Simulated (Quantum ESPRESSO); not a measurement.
# Band gap under strain: H-GeGe-H chair monolayer

Runs of an H-GeGe-H chair monolayer, by PBE in Quantum ESPRESSO; each point is a run of its own.

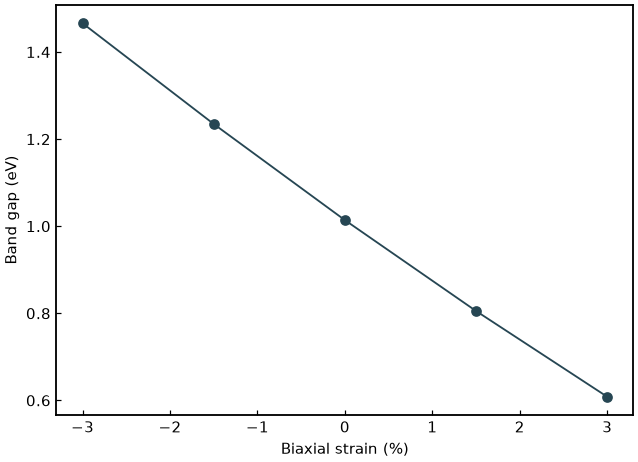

The gap is 1.01 eV in the starting cell, from which the strain counts, 1.47 eV at −3 % and 0.61 eV at +3 %. The gaps are taken between the mesh's k-points, so a finer mesh can make them a little smaller.

| Biaxial strain (%) | Band gap (eV) |
| --- | --- |
| −3 | 1.47 |
| −1.5 | 1.23 |
| 0 | 1.01 |
| 1.5 | 0.805 |
| 3 | 0.608 |

Unless a measurement is named, the values are calculated.

The run (Quantum ESPRESSO, whole script of 5 runs, PBE, GeH, k-mesh 12×12×1, cutoff 70 Ry) took 6.2 min on 4 MPI ranks of Arm Neoverse V2, shared host.

[This study's Quantum ESPRESSO runs used version 7.5.]
